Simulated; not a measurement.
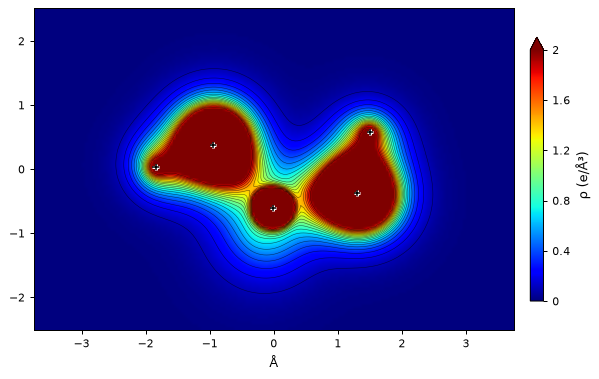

The total electron density on a plane through atoms (crosses mark nuclei in the plane).

Theory: isolated molecule in a Gaussian basis; Kohn-Sham density functional theory, functional PBE0.

Candidates:
A. BH2O2 (SMILES O[B]O) (doublet)
B. CHCl3
C. CBLiO (SMILES [Li][O][B-]#[C+]) (triplet)

Which system is this?

Candidate A: BH2O2 on the molecular plane, which holds B, O and H. B–O (1.34 Å): the density is about 2.2 e/Å³ at the midpoint. O–H (0.96 Å): ρ is about 3.8 e/Å³ halfway.

Timing: 3 timed runs behind this (inputs of 4 to 5 atoms) took 3.6 to 8.7 s of wall time each, on one thread of Arm Neoverse V2. The hosts were shared, and the program was a development build.
